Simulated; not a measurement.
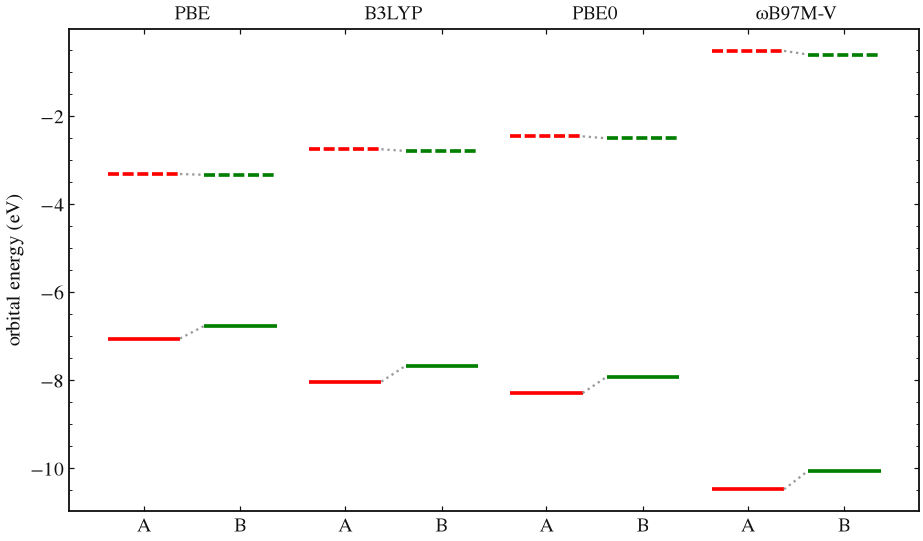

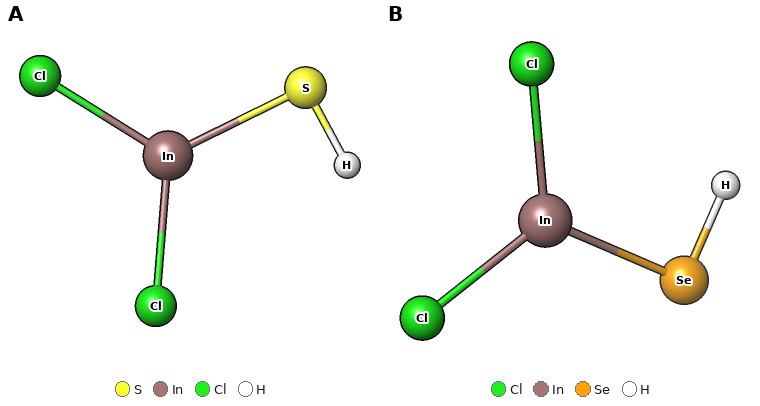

One change: A, InHSCl₂ (SMILES [SH][In]([Cl])[Cl]), becomes B, InHSeCl₂ (SMILES [Cl][In]([Cl])[SeH]). SH on In is replaced by SeH. HOMO (solid) and LUMO (dashed) computed in def2-TZVPP at PBE0-D4/def2-TZVP geometries, both minima by their frequencies, gas phase.

### What does the change do to HOMO and LUMO?

PBE: the HOMO rises by 0.29 eV, the LUMO falls by 0.02 eV, and the separation goes from 3.73 to 3.43 eV. B3LYP: the HOMO rises by 0.36 eV, the LUMO falls by 0.04 eV, and the separation goes from 5.28 to 4.88 eV. PBE0: the HOMO rises by 0.37 eV, the LUMO falls by 0.04 eV, and the separation goes from 5.83 to 5.41 eV. ωB97M-V: the HOMO rises by 0.42 eV, the LUMO falls by 0.08 eV, and the separation goes from 9.95 to 9.45 eV.

### Do the functionals agree on the effect?

They agree on the direction for both levels; the HOMO shift lies between 0.29 and 0.42 eV and the LUMO shift between −0.08 and −0.02 eV, while the separations themselves differ by up to 6.2 eV between functionals.

Known limits of this run: core potentials past krypton; spin-orbit coupling is left out, and with In it can shift these values.
